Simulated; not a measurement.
```xyz
5
charge -1, multiplicity 1
O     0.9308   -0.7895   -0.1070
Sn   -0.8385    0.0978    1.8530
Cl   -1.7582    0.8366   -0.4446
H     0.2089   -0.4140   -0.6408
H     1.2769   -0.0052    0.3560
```

Describe the molecule in this file.

The species is ClH2OSn(-). Judged by distances it falls into 2 fragments: H2O, SnCl. The point group is C1. Coordination: 1 O bent.

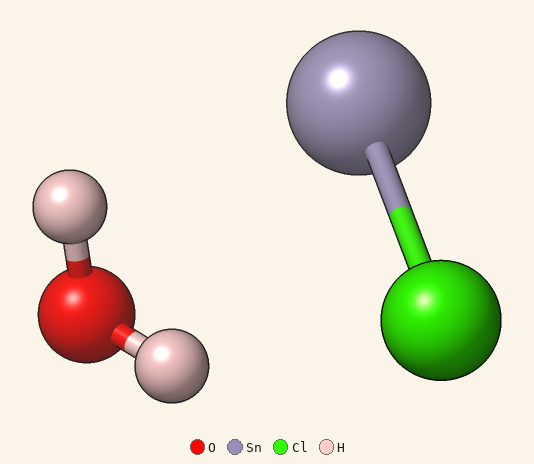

The picture comes from a calculation with the program.

The B3LYP-D4/def2-TZVPPD run behind this (5 atoms in its input) took 3.7 s of wall time on 2 threads of Arm Neoverse V2. The host was shared, and the program was a development build.
